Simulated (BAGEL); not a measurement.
# SiNH2ClF (SMILES N[Si](F)Cl) at UHF/STO-3G (density fitting with qzvpp-jkfit)

What is the vertical ionisation energy of SiNH2ClF at UHF/STO-3G (density fitting with qzvpp-jkfit)? 

The results are computed with BAGEL 1.2.2.

30 further runs of the same task are left out: 30 set aside as unsound or not needed.

### Step 1. Starting point

The species is SiNH2ClF (6 atoms), meant as a doublet with charge 0. As SMILES, `N[Si](F)Cl`. The shape is that of a PBE0-D4/def2-TZVP optimisation. This is one conformer, not always the lowest.

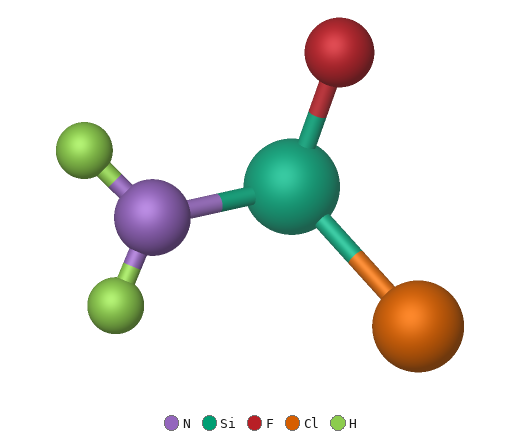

The structure, seen from a chosen angle (nitrogen purple, silicon teal, fluorine red, chlorine orange, hydrogen green).

### Step 2. A single-point energy at UHF/STO-3G (density fitting with qzvpp-jkfit)

Contents of calc.json:

```json
{ "bagel" : [

{
  "title" : "molecule",
  "basis" : "sto-3g",
  "df_basis" : "qzvpp-jkfit",
  "angstrom" : true,
  "geometry" : [
    { "atom" : "N", "xyz" : [      -0.453500,       0.751300,       0.053100 ] },
    { "atom" : "Si", "xyz" : [       0.437600,      -0.601100,      -0.475800 ] },
    { "atom" : "F", "xyz" : [       1.950700,      -0.348100,      -0.031300 ] },
    { "atom" : "Cl", "xyz" : [      -0.315600,      -2.258400,       0.480800 ] },
    { "atom" : "H", "xyz" : [      -1.460600,       0.711500,       0.073400 ] },
    { "atom" : "H", "xyz" : [      -0.116400,       1.680800,      -0.146500 ] }
  ]
},

{ "title" : "uhf", "nopen" : 1 },

{ "title" : "print", "file" : "orbitals.molden", "orbitals" : true }

]}
```

Command:

```bash
$ BAGEL_NUM_THREADS=1 BAGEL calc.json > calc.out
```

Standard output:

```text
* using 1 threads per process

  ===============================================================
  ===============================================================

  *** Geometry ***

  { "atom" : "N", "xyz" : [     -0.856991,      1.419751,      0.100344 ] },
  { "atom" : "Si", "xyz" : [      0.826944,     -1.135914,     -0.899132 ] },
  { "atom" : "F", "xyz" : [      3.686289,     -0.657814,     -0.059148 ] },
  { "atom" : "Cl", "xyz" : [     -0.596398,     -4.267757,      0.908580 ] },
  { "atom" : "H", "xyz" : [     -2.760134,      1.344540,      0.138706 ] },
  { "atom" : "H", "xyz" : [     -0.219964,      3.176252,     -0.276845 ] },

  Number of auxiliary basis functions:      446

  Since a DF basis is specified, we compute 2- and 3-index integrals:
    o Being stored without compression. Storage requirement is 0.003 GB

  Number of basis functions:       30
  Number of electrons      :       49

    * METHOD: MOLECULE                             0.14

  *** Open-shell HF ***

  === Nuclear Repulsion ===
   215.5842678658

      * DIIS with orbital gradients will be used.

  === UHF iteration (sto-3g) ===
      0       -893.09308390          0.02589431           0.04
      1       -893.16925851          0.00571754           0.04
      2       -893.17471939          0.00197768           0.04
      3       -893.17558091          0.00087670           0.04
      4       -893.17599597          0.00028667           0.04
      5       -893.17604716          0.00012033           0.04
      6       -893.17606094          0.00004359           0.04
      7       -893.17606259          0.00001690           0.03
      8       -893.17606295          0.00000312           0.04
      9       -893.17606297          0.00000136           0.04
     10       -893.17606298          0.00000052           0.03
     11       -893.17606298          0.00000016           0.04
     12       -893.17606298          0.00000007           0.03
     13       -893.17606298          0.00000003           0.04
     14       -893.17606298          0.00000001           0.04
    * SCF iteration converged.

    * S^2 (UHF) is 0.7564

    * Permanent dipole moment:
           (    0.115388,    -1.090888,     1.067713) a.u.

    * METHOD: UHF                                  0.62

    * METHOD: PRINT                                0.00

  ===============================================================
```

Run time: 0.89 s. Hardware: 1 thread of Arm Neoverse V1, shared host.

### Step 3. The singlet cation, same level

calc.json, as its differences from that of step 2:

```diff
@@ -17,3 +17,3 @@
 
-{ "title" : "uhf", "nopen" : 1 },
+{ "title" : "hf", "charge" : 1 },
```

Command:

```bash
$ BAGEL_NUM_THREADS=1 BAGEL calc.json > calc.out
```

Standard output:

```text
* using 1 threads per process

  ===============================================================
  ===============================================================

  *** Geometry ***

  { "atom" : "N", "xyz" : [     -0.856991,      1.419751,      0.100344 ] },
  { "atom" : "Si", "xyz" : [      0.826944,     -1.135914,     -0.899132 ] },
  { "atom" : "F", "xyz" : [      3.686289,     -0.657814,     -0.059148 ] },
  { "atom" : "Cl", "xyz" : [     -0.596398,     -4.267757,      0.908580 ] },
  { "atom" : "H", "xyz" : [     -2.760134,      1.344540,      0.138706 ] },
  { "atom" : "H", "xyz" : [     -0.219964,      3.176252,     -0.276845 ] },

  Number of auxiliary basis functions:      446

  Since a DF basis is specified, we compute 2- and 3-index integrals:
    o Being stored without compression. Storage requirement is 0.003 GB

  Number of basis functions:       30
  Number of electrons      :       49

    * METHOD: MOLECULE                             0.14

  *** RHF ***

  === Nuclear Repulsion ===
   215.5842678658

      * DIIS with orbital gradients will be used.

  === RHF iteration (sto-3g) ===
      0       -892.81260557          0.01835458           0.02
      1       -892.93871146          0.00688437           0.02
      2       -892.95218614          0.00103833           0.02
      3       -892.95286022          0.00038493           0.02
      4       -892.95297416          0.00013248           0.02
      5       -892.95298462          0.00005300           0.02
      6       -892.95298685          0.00001533           0.02
      7       -892.95298708          0.00000430           0.02
      8       -892.95298710          0.00000148           0.02
      9       -892.95298710          0.00000056           0.02
     10       -892.95298710          0.00000020           0.02
     11       -892.95298710          0.00000006           0.02
     12       -892.95298710          0.00000003           0.02
     13       -892.95298710          0.00000001           0.02
     14       -892.95298710          0.00000001           0.02
    * SCF iteration converged.

    * Permanent dipole moment:
           (    0.367579,    -1.598042,     1.699961) a.u.

    * METHOD: HF                                   0.33

    * METHOD: PRINT                                0.00

  ===============================================================
```

It took 0.58 s on 1 thread of Arm Neoverse V1, shared host.

### Step 4. Results

At UHF/STO-3G (density fitting with qzvpp-jkfit):

```
                                          quantity          value
                    doublet SiNH2ClF: total energy  -893.17606 Eh
                   doublet SiNH2ClF: dipole moment         3.89 D
                            doublet SiNH2ClF: ⟨S²⟩          0.756
                      singlet cation: total energy  -892.95299 Eh
                       singlet cation: HOMO energy      -16.78 eV
                       singlet cation: LUMO energy       -5.32 eV
                     singlet cation: HOMO–LUMO gap       11.45 eV
vertical ionisation energy (to the singlet cation)       6.070 eV
```

In words: The vertical ionisation energy comes to 6.07 eV (140 kcal/mol). Only the singlet of the ionised species was computed; a triplet could lie lower. In a minimal basis such a difference can be off by several eV, whatever the method.
